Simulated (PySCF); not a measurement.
# C4H9OP: a tour of settings

Which settings matter for C4H9OP (`O=[PH]1CCCC1`), and how do bad ones show?

Computed with PySCF 2.14.0, with density-fitted response routines of our own, on a single molecule in the gas phase. Atoms are numbered from 0 throughout.

1 further run of the same task is left out (it didn't finish). Runs told in other sessions of the task aren't counted.

### Step 1. Starting geometry

15 atoms, charge 0, multiplicity 1; geometry from: GFN2-xTB.

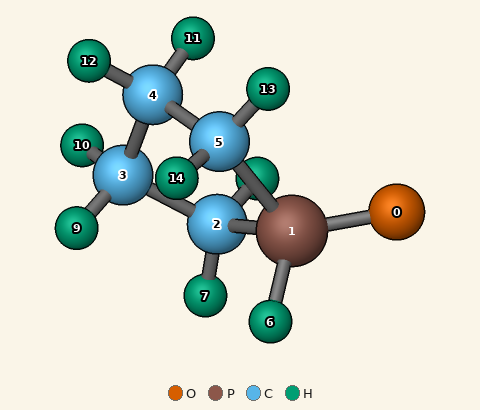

As it starts; oxygen orange, phosphorus brown, carbon blue, hydrogen teal, atoms numbered.

### Step 2. Excited states and response: BLYP/aug-cc-pVDZ

Job settings and geometry (Å):

```
{"job": {"kind": "uv", "xc": "BLYP", "basis": "aug-cc-pVDZ", "nstates": 1, "ntriplets": 0, "tda": false}, "charge": 0, "multiplicity": 1}
O      1.085239     2.501959    -0.144101
P      0.691915     1.239892     0.485435
C      1.322958    -0.308801    -0.273691
C      0.148503    -1.275772    -0.182573
C     -1.106948    -0.463851    -0.500549
C     -1.088443     0.770980     0.401938
H      1.033614     1.156236     1.836884
H      2.223754    -0.679216     0.214895
H      1.566935    -0.071353    -1.312990
H      0.074317    -1.673739     0.831533
H      0.264524    -2.114038    -0.870745
H     -1.071906    -0.151966    -1.546729
H     -2.012142    -1.053943    -0.351022
H     -1.668225     1.599060    -0.006078
H     -1.468510     0.532541     1.395881
```

With the program's defaults for keys left out, this is: TDDFT BLYP/aug-cc-pVDZ, vertical, gas phase, core orbitals frozen in the response.

Launch:

```console
$ OMP_NUM_THREADS=1 python probes_run.py task.json out
```

One launch serves the whole session: the jobs run in the order shown.

The program printed:

```text
coarse grid: 12640 points
cycle   1  E = -574.0346978430  dE =  8.772e-01  |g| = 1.119e+00  |ddm| = 1.390e+01
cycle   2  E = -570.8020786916  dE =  3.233e+00  |g| = 3.411e+00  |ddm| = 1.197e+01
cycle   3  E = -574.2073312298  dE = -3.405e+00  |g| = 5.958e-01  |ddm| = 1.112e+01
cycle   4  E = -574.2775483926  dE = -7.022e-02  |g| = 3.591e-01  |ddm| = 2.202e+00
cycle   5  E = -574.3066397669  dE = -2.909e-02  |g| = 7.952e-02  |ddm| = 9.225e-01
cycle   6  E = -574.3083978478  dE = -1.758e-03  |g| = 2.866e-02  |ddm| = 2.586e-01
cycle   7  E = -574.3085831126  dE = -1.853e-04  |g| = 6.900e-03  |ddm| = 6.417e-02
cycle   8  E = -574.3085931409  dE = -1.003e-05  |g| = 2.453e-03  |ddm| = 1.905e-02
cycle   9  E = -574.3085944064  dE = -1.265e-06  |g| = 7.189e-04  |ddm| = 5.941e-03
final grid: 116320 points
cycle  10  E = -574.3310898402  dE = -3.430e-05  |g| = 9.963e-03  |ddm| = 3.283e-01
cycle  11  E = -574.3310067009  dE =  8.314e-05  |g| = 2.120e-02  |ddm| = 7.669e-02
cycle  12  E = -574.3311105100  dE = -1.038e-04  |g| = 4.501e-03  |ddm| = 4.649e-02
cycle  13  E = -574.3311146112  dE = -4.101e-06  |g| = 5.109e-04  |ddm| = 8.994e-03
cycle  14  E = -574.3311146823  dE = -7.105e-08  |g| = 6.976e-05  |ddm| = 1.896e-03
cycle  15  E = -574.3311146836  dE = -1.314e-09  |g| = 2.301e-05  |ddm| = 2.771e-04
cycle  16  E = -574.3311146837  dE = -1.280e-10  |g| = 7.354e-06  |ddm| = 7.068e-05
converged SCF energy = -574.3311146837

Static polarisability (au): isotropic 74.947, principal 67.726 74.703 82.411

Singlet excitations
state   eV       nm        f      main configurations
  1   5.1031    243.0   0.00234   H->L 1.00
```

It took 68 s on 1 thread of Arm Neoverse N1, shared host; peak memory 0.74 GiB.

The orbitals next to the gap, with their largest atomic shares:

```tsv
orbital	eV	atoms
HOMO−3	-8.37	O0 38 %, C3 14 %, C4 14 %
HOMO−2	-8.34	C4 20 %, C3 18 %, O0 14 %
HOMO−1	-6.08	O0 66 %, P1 17 %, H6 7 %
HOMO	-5.95	O0 62 %, P1 13 %, C2 9 %
LUMO	-0.86	H9 15 %, H12 12 %, H10 10 %
LUMO+1	-0.45	P1 14 %, H6 13 %, C2 10 %
LUMO+2	-0.21	H7 14 %, H13 12 %, H12 12 %
```

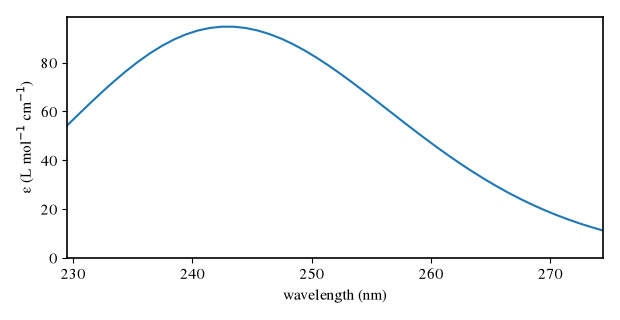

Absorption spectrum: each of the 1 states is a Gaussian band of 0.4 eV half-width at 1/e. Beyond the last state computed it falls off for lack of states.

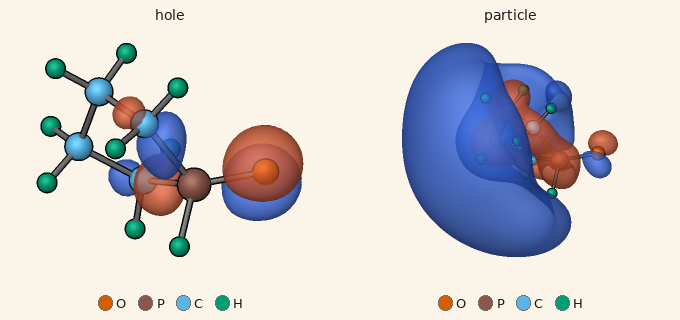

Leading natural transition orbitals of singlet state 1: the electron leaves the hole (left) for the particle orbital (right).

Ground-state properties from the same run:

```tsv
property	computed
dipole moment (D)	4.35
polarisability (Å³)	11.11
HOMO–LUMO gap (eV)	5.09
−ε(HOMO) (eV)	5.95
```

The fields below are evaluated on a grid from the run's orbitals.

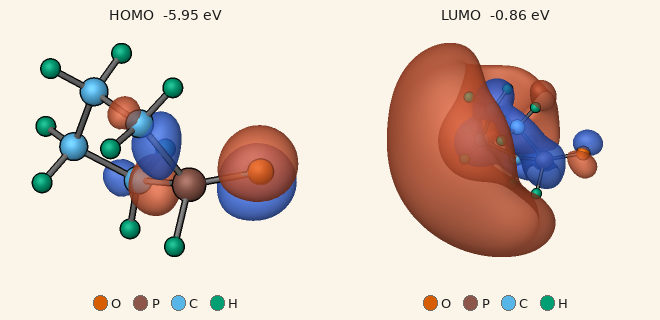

Frontier orbitals at BLYP/aug-cc-pVDZ; each surface holds 70 % of the orbital's density, blue and red mark the sign.

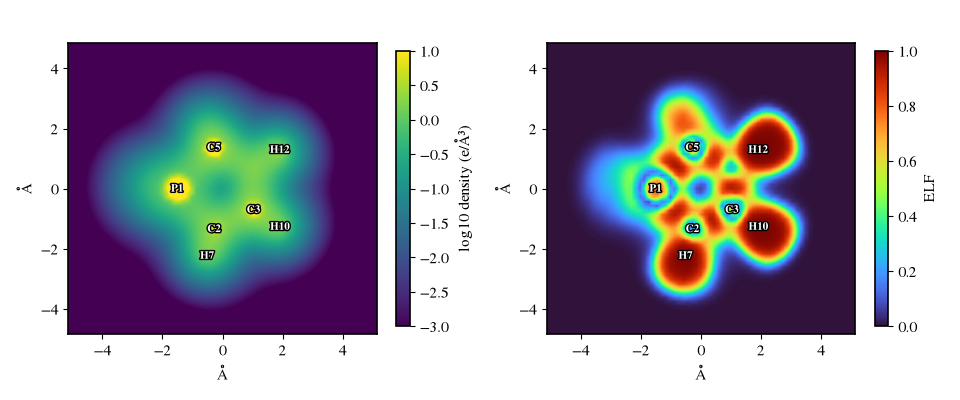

Density (left) and ELF (right) in a plane through or near 7 of the atoms.

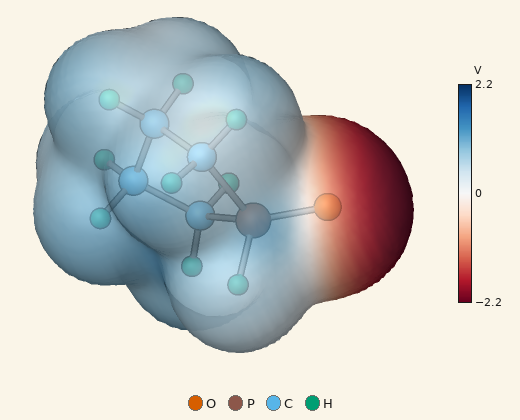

The potential that a unit positive charge feels on the 0.002 e/bohr³ surface, from -2.20 V near O0 to 1.12 V near H9.

### Step 3. Excited states and response: LDA/6-31G-J

Job settings and geometry (Å):

```
{"job": {"kind": "uv", "xc": "LDA", "basis": "6-31G-J", "nstates": 25, "ntriplets": 2, "tda": false, "scf": {"max_cycle": 67}}, "charge": 0, "multiplicity": 2}
O      1.410811     3.252547    -0.187331
P      0.899490     1.611860     0.631066
C      1.719845    -0.401441    -0.355798
C      0.193054    -1.658504    -0.237345
C     -1.439032    -0.603006    -0.650714
C     -1.414976     1.002274     0.522519
H      1.343698     1.503107     2.387949
H      2.890880    -0.882981     0.279364
H      2.037015    -0.092759    -1.706887
H      0.096612    -2.175861     1.080993
H      0.343881    -2.748249    -1.131968
H     -1.393478    -0.197556    -2.010748
H     -2.615785    -1.370126    -0.456329
H     -2.168692     2.078778    -0.007901
H     -1.909063     0.692303     1.814645
```

With the program's defaults for keys left out, this is: LDA/6-31G-J.

The program printed:

```text
KeyError: 'Element p (Z=15) not found in basis 6-31G-J version 0'
```

It took 0.02 s on 1 thread of Arm Neoverse N1, shared host.

**What went wrong.** The basis 6-31G-J has no functions for an element of the molecule, so the input was refused before any integral. Besides, the multiplicity was changed and the coordinates were scaled in this input. Cure: choose a basis that covers all elements, and undo the other change.

### Step 4. Shielding tensors: OPBE/pcSseg-1

Job settings and geometry (Å):

```
{"job": {"kind": "nmr", "xc": "OPBE", "basis": "pcSseg-1", "pop": false, "scf": {"guess": "vsap", "conv": 1e-11}}, "charge": 0, "multiplicity": 1}
O      1.085239     2.501959    -0.144101
P      0.691915     1.239892     0.485435
C      1.322958    -0.308801    -0.273691
C      0.148503    -1.275772    -0.182573
C     -1.106948    -0.463851    -0.500549
C     -1.088443     0.770980     0.401938
H      1.033614     1.156236     1.836884
H      2.223754    -0.679216     0.214895
H      1.566935    -0.071353    -1.312990
H      0.074317    -1.673739     0.831533
H      0.264524    -2.114038    -0.870745
H     -1.071906    -0.151966    -1.546729
H     -2.012142    -1.053943    -0.351022
H     -1.668225     1.599060    -0.006078
H     -1.468510     0.532541     1.395881
```

Method: GIAO OPBE/pcSseg-1 NMR shielding, non-relativistic, gas phase.

The program printed:

```text
final grid: 116320 points
cycle   1  E = -568.3039691689  dE =  4.220e+00  |g| = 4.426e+00  |ddm| = 1.308e+01
cycle   2  E = -548.9451950866  dE =  1.936e+01  |g| = 9.693e+00  |ddm| = 1.465e+01
cycle   3  E = -570.5580286844  dE = -2.161e+01  |g| = 3.985e+00  |ddm| = 6.726e+00
cycle   4  E = -573.5304488523  dE = -2.972e+00  |g| = 1.745e+00  |ddm| = 4.602e+00
cycle   5  E = -574.1760234657  dE = -6.456e-01  |g| = 6.293e-01  |ddm| = 2.543e+00
cycle   6  E = -574.2069141145  dE = -3.089e-02  |g| = 5.177e-01  |ddm| = 1.086e+00
cycle   7  E = -574.2621613500  dE = -5.525e-02  |g| = 6.124e-02  |ddm| = 5.165e-01
cycle   8  E = -574.2629012045  dE = -7.399e-04  |g| = 3.071e-02  |ddm| = 8.410e-02
cycle   9  E = -574.2631170301  dE = -2.158e-04  |g| = 5.321e-03  |ddm| = 2.695e-02
cycle  10  E = -574.2631244641  dE = -7.434e-06  |g| = 1.204e-03  |ddm| = 9.085e-03
cycle  11  E = -574.2631247962  dE = -3.321e-07  |g| = 4.275e-04  |ddm| = 1.839e-03
cycle  12  E = -574.2631248335  dE = -3.726e-08  |g| = 1.990e-04  |ddm| = 6.169e-04
cycle  13  E = -574.2631248438  dE = -1.032e-08  |g| = 3.702e-05  |ddm| = 2.456e-04
cycle  14  E = -574.2631248441  dE = -3.517e-10  |g| = 6.307e-06  |ddm| = 4.796e-05
cycle  15  E = -574.2631248441  dE = -9.095e-13  |g| = 5.694e-06  |ddm| = 9.854e-06
cycle  16  E = -574.2631248442  dE = -8.185e-12  |g| = 4.469e-07  |ddm| = 5.716e-06
converged SCF energy = -574.2631248442

GIAO shielding tensors (ppm)
atom      isotropic    diamagn.    paramagn.     s11        s22        s33       span
  0 O      229.206     389.522    -160.316     86.944    290.902    309.771    222.826
  1 P      318.516     963.912    -645.396    181.762    274.665    499.122    317.361
  2 C      155.470     256.912    -101.442    135.763    157.582    173.065     37.302
  3 C      159.440     249.632     -90.192    138.455    163.268    176.596     38.141
  4 C      158.244     248.902     -90.657    140.527    160.678    173.527     33.000
  5 C      157.558     256.889     -99.331    139.293    161.262    172.119     32.826
  6 H       23.585      27.881      -4.296     20.096     21.668     28.990      8.894
  7 H       29.583      30.466      -0.883     25.938     27.349     35.462      9.524
  8 H       30.122      31.422      -1.300     26.746     27.689     35.932      9.185
  9 H       30.587      31.651      -1.064     26.363     28.490     36.908     10.544
 10 H       29.618      30.333      -0.715     24.550     27.341     36.962     12.413
 11 H       29.860      31.521      -1.661     25.739     27.907     35.935     10.195
 12 H       29.648      30.425      -0.778     24.603     27.517     36.823     12.220
 13 H       29.884      30.582      -0.698     26.331     27.344     35.977      9.646
 14 H       30.249      31.319      -1.070     26.214     27.978     36.554     10.340
```

Wall time 53 s (1 thread of Arm Neoverse N1, shared host); peak memory 0.66 GiB.

Shifts follow as δ = σ(reference) − σ, with reference shieldings (ppm) from runs at the same level and on the same kind of geometry: 1H TMS 31.67, 13C TMS 187.5, 17O H2O 333.6, 31P PH3 614.8. The references are single molecules in the gas phase, so shifts against H2O, NH3, PH3, H3PO4 or CFCl3 are not on the usual liquid scales and can be off by tens of ppm. Atoms listed in one row are averaged.

```tsv
atoms	environment	σ (ppm)	δ (ppm)
C2, C5	sp3 CH2 bonded to P	156.5	31.0
C3, C4	sp3 CH2 in a ring	158.8	28.7
H6	hydrogen on a phosphorus bonded to 2 C, O, in a 5-membered ring	23.58	8.09
H10, H11	hydrogen on an sp3 CH2 in a ring	29.74	1.93
H7, H14	hydrogen on an sp3 CH2 bonded to P	29.92	1.76
H8, H13	hydrogen on an sp3 CH2 bonded to P	30.00	1.67
H9, H12	hydrogen on an sp3 CH2 in a ring	30.12	1.55
O0	P=O oxygen	229.2	104.4
P1	phosphorus bonded to 2 C, O, H, in a 5-membered ring	318.5	296.3
```

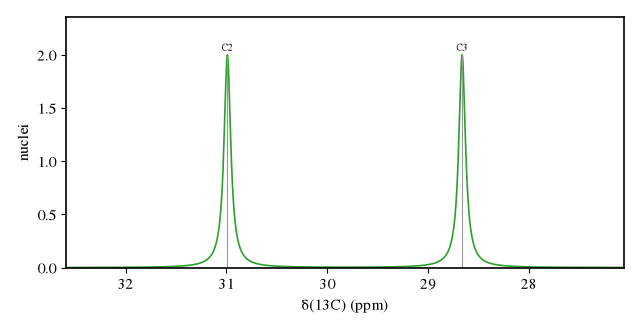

13C lines at the computed shifts, without couplings. Lines are broadened to a width of 0.08 ppm (Lorentzian).

Ring of atoms P1, C2, C3, C4, C5: NICS(0) -5.1, NICS(1) -4.1, NICS(1)zz -2.8 ppm (means of both faces). The ring holds saturated atoms, so no π current runs round it: these values come from its σ bonds, any local π bonds and neighbouring rings, and say nothing of aromaticity.

### Step 5. Excited states and response: KT3/def2-SVPD

Settings changed since step 4:

```diff
@@ -1,2 +1,2 @@
-{"job": {"kind": "nmr", "xc": "OPBE", "basis": "pcSseg-1", "pop": false, "scf": {"guess": "vsap", "conv": 1e-11}}, "charge": 0, "multiplicity": 1}
+{"job": {"kind": "uv", "xc": "KT3", "basis": "def2-SVPD", "nstates": 1, "ntriplets": 2, "tda": true, "scf": {"level_shift": 0.1, "aux": "def2-qzvpp-jkfit"}}, "charge": 0, "multiplicity": 1}
 O      1.085239     2.501959    -0.144101
```

With the program's defaults for keys left out, this is: TDA KT3/def2-SVPD, vertical, gas phase, core orbitals frozen in the response.

The program printed:

```text
final grid: 116320 points
cycle   1  E = -580.0740621877  dE =  7.720e-01  |g| = 1.004e+00  |ddm| = 5.560e+00
cycle   2  E = -578.9831344707  dE =  1.091e+00  |g| = 2.400e+00  |ddm| = 3.886e+00
cycle   3  E = -580.2578869449  dE = -1.275e+00  |g| = 3.857e-01  |ddm| = 2.536e+00
cycle   4  E = -580.2919427904  dE = -3.406e-02  |g| = 1.435e-01  |ddm| = 6.224e-01
cycle   5  E = -580.2968031094  dE = -4.860e-03  |g| = 2.556e-02  |ddm| = 2.491e-01
cycle   6  E = -580.2969912325  dE = -1.881e-04  |g| = 4.720e-03  |ddm| = 6.087e-02
cycle   7  E = -580.2969981222  dE = -6.890e-06  |g| = 1.406e-03  |ddm| = 1.848e-02
cycle   8  E = -580.2969986637  dE = -5.415e-07  |g| = 6.015e-04  |ddm| = 5.435e-03
cycle   9  E = -580.2969987491  dE = -8.540e-08  |g| = 2.084e-04  |ddm| = 1.628e-03
cycle  10  E = -580.2969987593  dE = -1.017e-08  |g| = 4.826e-05  |ddm| = 5.746e-04
cycle  11  E = -580.2969987598  dE = -5.500e-10  |g| = 1.054e-05  |ddm| = 1.505e-04
level shift removed, Fock matrix diagonalised once more
converged SCF energy = -580.2969987598

Static polarisability (au): isotropic 71.979, principal 64.515 71.861 79.563

Singlet excitations
state   eV       nm        f      main configurations
  1   5.7736    214.7   0.00206   H->L 1.00

Triplet excitations (Tamm-Dancoff, eV): 5.6900 5.7935
```

Wall time 45 s (1 thread of Arm Neoverse N1, shared host); peak memory 0.72 GiB.

Key values: HOMO -6.27 eV, LUMO -0.52 eV; lowest singlet 5.77 eV.

(Continued in part 2 of 2.)
